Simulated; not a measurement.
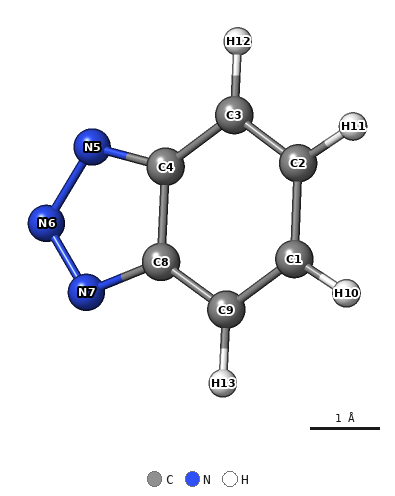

Fig. 1: The starting structure (ball-and-stick view, seen at a tilt; atoms are numbered from 1 in the order of the input).

**Geometry relaxation, with input and output: C$_{6}$H$_{4}$N$_{3}$**

The run: geometry relaxation of C$_{6}$H$_{4}$N$_{3}$, multiplicity 2. Method and program: B3LYP/def2-SVP, UKS.

Figures and captions count atoms from 1; the log counts them from 0 in places.

The program's output:
```
The last accepted step is kept in runs//last_step.txt (removed where the run ends without a failure and the disk answers)
Functional definition: B3LYP
  name "B3LYP"
  parameter a0 = 0.2
  parameter ax = 0.72
  parameter ac = 0.81
  exchange = (1 - a0 - ax)*slater_x + ax*b88_x + a0*exact_x
  correlation = (1 - ac)*vwn_rpa_c + ac*lyp_c
1714 factors; integrals over basis functions are off by at most 3.5e-4 eV
mean field evaluation 1: about -10739.4934 eV, gradient 3.3e1 eV
mean field evaluation 2: about -10739.4880 eV, gradient 3.4e1 eV
mean field evaluation 4: about -10745.3915 eV, gradient 2.8e0 eV
mean field evaluation 8: about -10745.5333 eV, gradient 3.1e-1 eV
mean field evaluation 16: about -10745.5351 eV, gradient 4.6e-3 eV
mean field evaluation 32: about -10745.0766 eV, gradient 5.9e0 eV
mean field -10745.53505367 eV, -394.8911296372 hartree, gradient 1.2e-5 eV, S^2 0.772337; 6 other end points of the search recorded, 0 dependent functions left out
the calculation of the forces begins
reference -10745.53529790 eV, -394.8911386125 hartree; 31, 30 occupied and 115, 116 virtual orbitals, 1714 factors
relax step   1: F+E_penalty+E_count = -10745.53505367 eV  Δ(F+E_penalty+E_count) = +0.000e0 eV  max|allowed force component| = 2.568e0 eV/Å  Δτ_max = 0.0000 Å  (117 SCF iters, accepted)
these checks for a lower state are left out or cut short: starts, cluster_reference, orbital_swaps, neighbouring_geometries, increment
1714 factors; integrals over basis functions are off by at most 3.7e-4 eV
mean field -10745.72728797 eV, -394.8981941175 hartree, gradient 1.7e-5 eV, S^2 0.775039; 0 other end points of the search recorded, 0 dependent functions left out
[... from here on the field's lines of each further geometry are left out, up to the last ...]
relax step   2: F+E_penalty+E_count = -10745.72728797 eV  Δ(F+E_penalty+E_count) = -1.922e-1 eV  max|allowed force component| = 8.908e-1 eV/Å  Δτ_max = 0.0479 Å  (50 SCF iters, accepted)
relax step   3: F+E_penalty+E_count = -10745.75709237 eV  Δ(F+E_penalty+E_count) = -2.980e-2 eV  max|allowed force component| = 1.208e-1 eV/Å  Δτ_max = 0.0185 Å  (49 SCF iters, accepted)
relax step   4: F+E_penalty+E_count = -10745.75805524 eV  Δ(F+E_penalty+E_count) = -9.629e-4 eV  max|allowed force component| = 1.041e-1 eV/Å  Δτ_max = 0.0039 Å  (41 SCF iters, accepted)
relax step   5: F+E_penalty+E_count = -10745.75864877 eV  Δ(F+E_penalty+E_count) = -5.935e-4 eV  max|allowed force component| = 1.057e-1 eV/Å  Δτ_max = 0.0045 Å  (41 SCF iters, accepted)
relax step   6: F+E_penalty+E_count = -10745.75945324 eV  Δ(F+E_penalty+E_count) = -8.045e-4 eV  max|allowed force component| = 9.111e-2 eV/Å  Δτ_max = 0.0055 Å  (48 SCF iters, accepted)
relax step   7: F+E_penalty+E_count = -10745.76029565 eV  Δ(F+E_penalty+E_count) = -8.424e-4 eV  max|allowed force component| = 9.169e-2 eV/Å  Δτ_max = 0.0094 Å  (50 SCF iters, accepted)
relax step   8: F+E_penalty+E_count = -10745.76073373 eV  Δ(F+E_penalty+E_count) = -4.381e-4 eV  max|allowed force component| = 5.284e-2 eV/Å  Δτ_max = 0.0025 Å  (41 SCF iters, accepted)
relax step   9: F+E_penalty+E_count = -10745.76073578 eV  Δ(F+E_penalty+E_count) = -2.052e-6 eV  max|allowed force component| = 8.366e-2 eV/Å  Δτ_max = 0.0082 Å  (42 SCF iters, accepted)
relax step  10: F+E_penalty+E_count = -10745.76096516 eV  Δ(F+E_penalty+E_count) = -2.294e-4 eV  max|allowed force component| = 1.641e-2 eV/Å  Δτ_max = 0.0029 Å  (42 SCF iters, accepted)
the calculation of the forces begins
reference -10745.76122909 eV, -394.8994414306 hartree; 31, 30 occupied and 115, 116 virtual orbitals, 1714 factors
relax step  11: F+E_penalty+E_count = -10745.76098264 eV  Δ(F+E_penalty+E_count) = -1.748e-5 eV  max|allowed force component| = 6.285e-3 eV/Å  Δτ_max = 0.0012 Å  (39 SCF iters, accepted)
1714 factors; integrals over basis functions are off by at most 3.7e-4 eV
mean field evaluation 128: about -10745.7609 eV, gradient 6.1e-2 eV
```

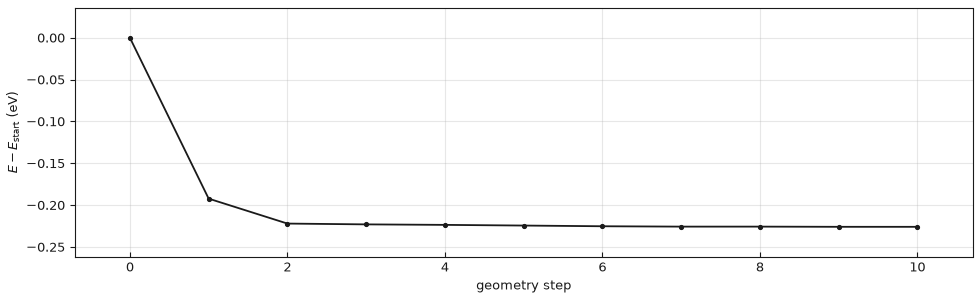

Fig. 2: Progress of the relaxation, step by step (the first geometry is step 0 here and step 1 in the log).

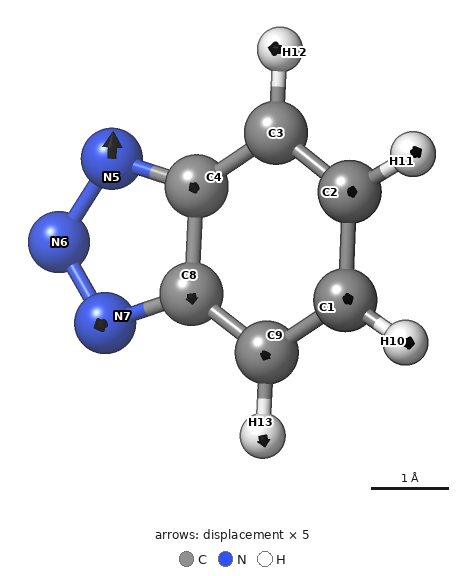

Fig. 3: The starting structure with the displacements as black arrows, magnified 5 times (ball-and-stick view, seen at a tilt). The two geometries are laid on each other by the best rigid fit. Over 10 geometry steps the energy falls by 0.226 eV. Largest force component: 2.6 eV/Å at the start, 0.0063 eV/Å at the end. The largest move after the best rigid fit is that of N5, 0.073 Å. Largest moves by element: N 0.073 Å, H 0.038 Å, C 0.029 Å. Distances before and after: N5–N6 1.344 → 1.395 Å, C1–C9 1.376 → 1.423 Å, N7–C8 1.372 → 1.407 Å, C2–C3 1.378 → 1.406 Å. Among the angles that change: C4–N5–N6 111.0° → 106.0°, N5–C4–C8 102.9° → 107.9°, C3–C4–N5 134.7° → 131.0°. (Atoms are counted from 1 in the order of the input.)

```
mean field -10745.76098264 eV, -394.8994323737 hartree, gradient 2.0e-5 eV, S^2 0.775168; 5 other end points of the search recorded, 0 dependent functions left out
the calculation of the forces begins
reference -10745.76122909 eV, -394.8994414306 hartree; 31, 30 occupied and 115, 116 virtual orbitals, 1714 factors
Total energy: -10745.76122909 eV, -394.8994414306 hartree
Atom 0 at    -0.365362    -1.724937    -0.663528 Å, force     0.000348    -0.002078    -0.002115 eV/Å
Atom 1 at     0.931322    -1.520832    -0.177135 Å, force     0.002868    -0.000820     0.001770 eV/Å
Atom 2 at     1.322936    -0.275036     0.343751 Å, force     0.004182    -0.006285    -0.000866 eV/Å
Atom 3 at     0.358974     0.749708     0.353578 Å, force    -0.004426     0.001916    -0.000722 eV/Å
Atom 4 at     0.429863     2.031583     0.781442 Å, force    -0.002878     0.002558    -0.000219 eV/Å
Atom 5 at    -0.828751     2.585592     0.546697 Å, force    -0.003239     0.002012    -0.000324 eV/Å
Atom 6 at    -1.639670     1.744899     0.017284 Å, force     0.006274    -0.000499     0.001797 eV/Å
Atom 7 at    -0.950082     0.528905    -0.142234 Å, force    -0.001481     0.002983     0.000345 eV/Å
Atom 8 at    -1.341230    -0.688883    -0.654100 Å, force    -0.002355     0.000208    -0.000034 eV/Å
Atom 9 at    -0.637650    -2.705356    -1.061870 Å, force     0.000678    -0.000630     0.000480 eV/Å
Atom 10 at     1.648174    -2.344375    -0.203792 Å, force    -0.000158    -0.000358    -0.000420 eV/Å
Atom 11 at     2.330903    -0.102101     0.726436 Å, force     0.000286    -0.000054     0.000075 eV/Å
Atom 12 at    -2.350736    -0.855687    -1.035349 Å, force    -0.000099     0.001048     0.000232 eV/Å
Dipole moment:     0.279725    -1.184908    -0.283119 e Å
```

Trajectory as extended XYZ (Å, eV, eV/Å), 11 frames, from step=1 to step=11:
```
13
Properties=species:S:1:pos:R:3:forces:R:3 step=1 energy=-10745.53505
C    -0.3799   -1.7020   -0.6611    1.2930  -0.8859   0.1412
C     0.9241   -1.4976   -0.1721   -0.4065  -1.0381  -0.4602
C     1.3307   -0.2861    0.3428    0.2694   0.7441   0.3226
C     0.3755    0.7288    0.3523   -1.1171   0.7805  -0.1171
N     0.3619    2.0220    0.7563    2.5680   1.2260   1.2230
N    -0.8409    2.5808    0.5412    0.3524  -0.0582   0.0964
N    -1.6178    1.7133    0.0144   -1.9072   0.0790  -0.5958
C    -0.9245    0.5383   -0.1310   -0.1790  -1.8979  -0.6574
C    -1.3185   -0.6956   -0.6488   -0.9468   1.5909   0.1941
H    -0.6430   -2.6766   -1.0545   -0.0651  -0.3096  -0.1189
H     1.6288   -2.3205   -0.2026    0.1802  -0.2686  -0.0262
H     2.3365   -0.1388    0.7167    0.2824   0.1172   0.1289
H    -2.3241   -0.8425   -1.0225   -0.3236  -0.0796  -0.1305
13
Properties=species:S:1:pos:R:3:forces:R:3 step=2 energy=-10745.72729
C    -0.3755   -1.7181   -0.6647    0.7458  -0.3931   0.1185
C     0.9265   -1.5097   -0.1751   -0.3477  -0.5213  -0.2777
C     1.3252   -0.2759    0.3442    0.0400   0.4573   0.1574
C     0.3660    0.7455    0.3545   -0.2790   0.0766  -0.0666
N     0.4003    2.0432    0.7755    0.7476   0.2163   0.3117
N    -0.8229    2.5800    0.5469   -0.0001   0.1766   0.0557
N    -1.6300    1.7205    0.0127   -0.5872   0.2305  -0.1183
C    -0.9378    0.5327   -0.1370    0.0158  -0.8908  -0.2762
C    -1.3341   -0.6958   -0.6539   -0.3496   0.7669   0.1284
H    -0.6364   -2.7002   -1.0598   -0.0380  -0.0703  -0.0345
H     1.6383   -2.3351   -0.2041    0.0471  -0.0567  -0.0026
H     2.3345   -0.1169    0.7229    0.0701   0.0475   0.0378
H    -2.3456   -0.8468   -1.0309   -0.0647  -0.0395  -0.0335
13
Properties=species:S:1:pos:R:3:forces:R:3 step=3 energy=-10745.75709
C    -0.3667   -1.7292   -0.6654    0.0883  -0.0417   0.0157
C     0.9265   -1.5214   -0.1788   -0.0501  -0.0446  -0.0306
C     1.3184   -0.2703    0.3438    0.0367   0.0658   0.0328
C     0.3585    0.7486    0.3531    0.0519  -0.0086   0.0142
N     0.4171    2.0474    0.7822    0.0686  -0.0687   0.0006
N    -0.8134    2.5872    0.5522   -0.0806  -0.0350  -0.0372
N    -1.6361    1.7330    0.0147   -0.0061   0.1208   0.0361
C    -0.9451    0.5289   -0.1406   -0.0450  -0.0947  -0.0444
C    -1.3389   -0.6927   -0.6545   -0.0453   0.0851   0.0120
H    -0.6312   -2.7126   -1.0620   -0.0340   0.0234  -0.0037
H     1.6434   -2.3455   -0.2057    0.0091   0.0252   0.0110
H     2.3279   -0.1011    0.7258   -0.0121   0.0026  -0.0031
H    -2.3515   -0.8489   -1.0334    0.0185  -0.0297  -0.0033
13
Properties=species:S:1:pos:R:3:forces:R:3 step=4 energy=-10745.75806
C    -0.3659   -1.7292   -0.6651    0.0278  -0.0055   0.0071
C     0.9267   -1.5217   -0.1789   -0.0089   0.0006  -0.0025
C     1.3189   -0.2695    0.3442    0.0253  -0.0257   0.0001
C     0.3585    0.7472    0.3527   -0.0178   0.0352   0.0053
N     0.4194    2.0444    0.7821    0.0448  -0.0634  -0.0054
N    -0.8119    2.5865    0.5525   -0.1041  -0.0174  -0.0394
N    -1.6370    1.7359    0.0153    0.0616   0.0684   0.0417
C    -0.9471    0.5284   -0.1414   -0.0174  -0.0185  -0.0116
C    -1.3402   -0.6922   -0.6548   -0.0053   0.0265   0.0068
H    -0.6345   -2.7109   -1.0626   -0.0139   0.0088  -0.0017
H     1.6454   -2.3439   -0.2046    0.0045   0.0085   0.0041
H     2.3278   -0.0990    0.7264   -0.0060   0.0001  -0.0020
H    -2.3515   -0.8526   -1.0346    0.0094  -0.0176  -0.0025
13
Properties=species:S:1:pos:R:3:forces:R:3 step=5 energy=-10745.75865
C    -0.3649   -1.7286   -0.6646   -0.0395   0.0187  -0.0065
C     0.9273   -1.5223   -0.1789    0.0349   0.0320   0.0211
C     1.3194   -0.2701    0.3442   -0.0046  -0.0521  -0.0179
C     0.3578    0.7465    0.3522   -0.0213   0.0543   0.0102
N     0.4210    2.0415    0.7817    0.0620  -0.0568   0.0022
N    -0.8123    2.5867    0.5524   -0.1057  -0.0090  -0.0372
N    -1.6371    1.7394    0.0164    0.0516   0.0314   0.0267
C    -0.9490    0.5289   -0.1419    0.0003   0.0045   0.0016
C    -1.3408   -0.6913   -0.6547    0.0200  -0.0147   0.0016
H    -0.6376   -2.7088   -1.0629    0.0037  -0.0037  -0.0001
H     1.6475   -2.3429   -0.2036   -0.0016  -0.0049  -0.0020
H     2.3278   -0.0987    0.7265    0.0008   0.0019   0.0009
H    -2.3506   -0.8569   -1.0357   -0.0006  -0.0017  -0.0007
13
Properties=species:S:1:pos:R:3:forces:R:3 step=6 energy=-10745.75945
C    -0.3643   -1.7273   -0.6640   -0.0713   0.0249  -0.0162
C     0.9285   -1.5224   -0.1785    0.0631   0.0481   0.0365
C     1.3202   -0.2713    0.3440   -0.0082  -0.0842  -0.0294
C     0.3575    0.7462    0.3520   -0.0343   0.0911   0.0177
N     0.4242    2.0371    0.7813    0.0561  -0.0415   0.0052
N    -0.8158    2.5864    0.5512   -0.0770   0.0087  -0.0224
N    -1.6376    1.7433    0.0175    0.0299   0.0018   0.0104
C    -0.9506    0.5296   -0.1422    0.0114  -0.0111   0.0000
C    -1.3410   -0.6900   -0.6544    0.0217  -0.0313  -0.0024
H    -0.6407   -2.7060   -1.0631    0.0196  -0.0126   0.0026
H     1.6495   -2.3423   -0.2027   -0.0082  -0.0141  -0.0073
H     2.3281   -0.0990    0.7265    0.0056   0.0034   0.0029
H    -2.3493   -0.8609   -1.0365   -0.0085   0.0168   0.0024
13
Properties=species:S:1:pos:R:3:forces:R:3 step=7 energy=-10745.76030
C    -0.3639   -1.7251   -0.6633   -0.0871   0.0251  -0.0179
C     0.9310   -1.5223   -0.1776    0.0672   0.0546   0.0370
C     1.3220   -0.2742    0.3437   -0.0136  -0.0778  -0.0285
C     0.3575    0.7472    0.3523   -0.0209   0.0917   0.0219
N     0.4292    2.0307    0.7809    0.0400  -0.0038   0.0118
N    -0.8247    2.5861    0.5482    0.0169   0.0481   0.0208
N    -1.6387    1.7483    0.0187   -0.0373  -0.0735  -0.0355
C    -0.9521    0.5303   -0.1424    0.0108  -0.0118   0.0002
C    -1.3412   -0.6881   -0.6538    0.0143  -0.0541  -0.0135
H    -0.6426   -2.7031   -1.0627    0.0272  -0.0149   0.0034
H     1.6512   -2.3427   -0.2024   -0.0126  -0.0178  -0.0092
H     2.3296   -0.1007    0.7265    0.0065   0.0048   0.0037
H    -2.3485   -0.8630   -1.0369   -0.0114   0.0294   0.0058
13
Properties=species:S:1:pos:R:3:forces:R:3 step=8 energy=-10745.76073
C    -0.3649   -1.7246   -0.6632   -0.0254   0.0020  -0.0105
C     0.9312   -1.5212   -0.1773    0.0293   0.0125   0.0157
C     1.3227   -0.2748    0.3437   -0.0089  -0.0334  -0.0140
C     0.3584    0.7484    0.3530   -0.0281   0.0528   0.0078
N     0.4306    2.0306    0.7814   -0.0205   0.0178  -0.0011
N    -0.8268    2.5867    0.5477   -0.0084  -0.0497  -0.0184
N    -1.6398    1.7462    0.0177    0.0360   0.0237   0.0193
C    -0.9515    0.5299   -0.1424    0.0203  -0.0180   0.0005
C    -1.3412   -0.6887   -0.6540   -0.0027  -0.0070  -0.0019
H    -0.6410   -2.7035   -1.0624    0.0178  -0.0121   0.0028
H     1.6499   -2.3429   -0.2027   -0.0072  -0.0137  -0.0072
H     2.3304   -0.1019    0.7263    0.0063   0.0043   0.0034
H    -2.3493   -0.8609   -1.0365   -0.0085   0.0208   0.0037
13
Properties=species:S:1:pos:R:3:forces:R:3 step=9 energy=-10745.76074
C    -0.3664   -1.7248   -0.6638    0.0646  -0.0164   0.0133
C     0.9312   -1.5200   -0.1770   -0.0343  -0.0245  -0.0166
C     1.3231   -0.2748    0.3439    0.0128   0.0092   0.0065
C     0.3595    0.7505    0.3540    0.0031  -0.0309  -0.0085
N     0.4286    2.0324    0.7813    0.0402  -0.0047   0.0117
N    -0.8294    2.5839    0.5460    0.0070   0.0837   0.0285
N    -1.6383    1.7429    0.0170   -0.0786   0.0018  -0.0247
C    -0.9490    0.5289   -0.1419    0.0017  -0.0707  -0.0223
C    -1.3411   -0.6893   -0.6542   -0.0163   0.0529   0.0125
H    -0.6363   -2.7061   -1.0617   -0.0088   0.0035  -0.0010
H     1.6470   -2.3445   -0.2042    0.0044   0.0039   0.0020
H     2.3313   -0.1024    0.7265    0.0002  -0.0009  -0.0002
H    -2.3515   -0.8532   -1.0348    0.0039  -0.0069  -0.0011
13
Properties=species:S:1:pos:R:3:forces:R:3 step=10 energy=-10745.76096
C    -0.3652   -1.7251   -0.6637   -0.0049   0.0072   0.0033
C     0.9316   -1.5212   -0.1770   -0.0046   0.0038  -0.0023
C     1.3232   -0.2755    0.3437   -0.0079   0.0137   0.0023
C     0.3589    0.7500    0.3537    0.0099   0.0025   0.0038
N     0.4296    2.0321    0.7815   -0.0016  -0.0114  -0.0040
N    -0.8298    2.5862    0.5466    0.0069  -0.0132  -0.0019
N    -1.6400    1.7453    0.0173    0.0035  -0.0077  -0.0013
C    -0.9500    0.5289   -0.1422   -0.0029   0.0164   0.0046
C    -1.3412   -0.6887   -0.6540    0.0027  -0.0131  -0.0044
H    -0.6370   -2.7058   -1.0617   -0.0035   0.0019  -0.0013
H     1.6481   -2.3451   -0.2041    0.0011   0.0015   0.0014
H     2.3312   -0.1027    0.7264    0.0000   0.0004   0.0001
H    -2.3509   -0.8548   -1.0351    0.0012  -0.0021  -0.0001
13
Properties=species:S:1:pos:R:3:forces:R:3 step=11 energy=-10745.76098
C    -0.3654   -1.7249   -0.6635    0.0003  -0.0021  -0.0021
C     0.9313   -1.5208   -0.1771    0.0029  -0.0008   0.0018
C     1.3229   -0.2750    0.3438    0.0042  -0.0063  -0.0009
C     0.3590    0.7497    0.3536   -0.0044   0.0019  -0.0007
N     0.4299    2.0316    0.7814   -0.0029   0.0026  -0.0002
N    -0.8288    2.5856    0.5467   -0.0032   0.0020  -0.0003
N    -1.6397    1.7449    0.0173    0.0063  -0.0005   0.0018
C    -0.9501    0.5289   -0.1422   -0.0015   0.0030   0.0003
C    -1.3412   -0.6889   -0.6541   -0.0024   0.0002   0.0000
H    -0.6377   -2.7054   -1.0619    0.0007  -0.0006   0.0005
H     1.6482   -2.3444   -0.2038   -0.0002  -0.0004  -0.0004
H     2.3309   -0.1021    0.7264    0.0003  -0.0001   0.0001
H    -2.3507   -0.8557   -1.0353   -0.0001   0.0010   0.0002
```

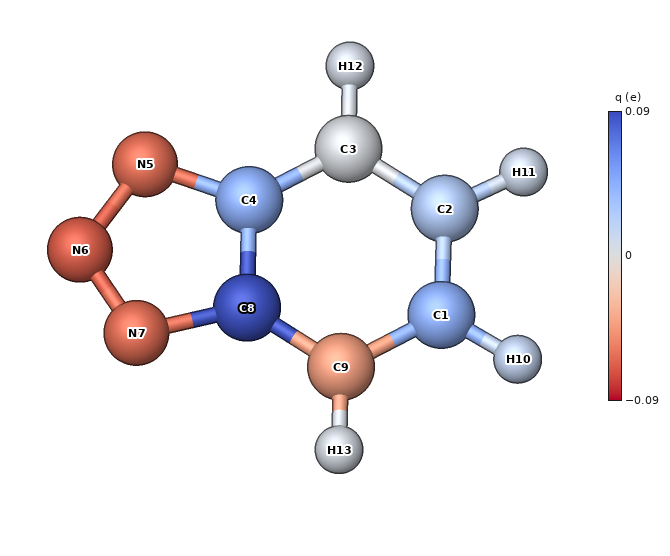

Fig. 4: Mulliken charges, as the colour of each atom (ball-and-stick view, seen at a tilt; atoms are numbered from 1 in the order of the input; Mulliken charges depend strongly on the basis). By element: C −0.04 to +0.09, N −0.07 to −0.06 and H 0.00 to +0.01 e.

The run was set up as follows.

Input file:
```yaml
basis:
  gaussian:
    orbitals: def2-SVP
crystal:
  periodic: [false, false, false]
  atoms:
    - symbol: C
      position_ang: [-0.379890, -1.702040, -0.661110]
    - symbol: C
      position_ang: [0.924140, -1.497560, -0.172080]
    - symbol: C
      position_ang: [1.330740, -0.286120, 0.342800]
    - symbol: C
      position_ang: [0.375500, 0.728760, 0.352340]
    - symbol: N
      position_ang: [0.361870, 2.022000, 0.756260]
    - symbol: "N"
      position_ang: [-0.840950, 2.580800, 0.541220]
    - symbol: "N"
      position_ang: [-1.617780, 1.713310, 0.014440]
    - symbol: C
      position_ang: [-0.924550, 0.538340, -0.130950]
    - symbol: C
      position_ang: [-1.318490, -0.695620, -0.648810]
    - symbol: H
      position_ang: [-0.643040, -2.676600, -1.054510]
    - symbol: H
      position_ang: [1.628790, -2.320500, -0.202590]
    - symbol: H
      position_ang: [2.336470, -0.138800, 0.716680]
    - symbol: H
      position_ang: [-2.324120, -0.842490, -1.022510]
magnetization:
  spin_polarized: true
  initial_magnetization: 1
hamiltonian:
  xc: {name: B3LYP}
relax: {}
```

Launch command:
```bash
dft run run.yaml --threads 8 --pin off --max-ram 17400MiB --events-out events.jsonl --progress --plain --runs-dir runs
```

Summary:

| quantity | value |
| --- | --- |
| outcome | converged |
| total energy | −394.899441 hartree |
| basis functions | 146 |
| largest force | 0.008 eV/Å |
| ⟨S²⟩ | 0.775 |
| SCF solution under orbital rotations | stable |
| dipole moment | 6.00 D |
| hardware | 8 threads of Arm Neoverse V2, 24 GiB of memory available, shared host |
| wall time | 30 s (CPU time 3.7 min) |
| peak memory | 0.64 GiB |
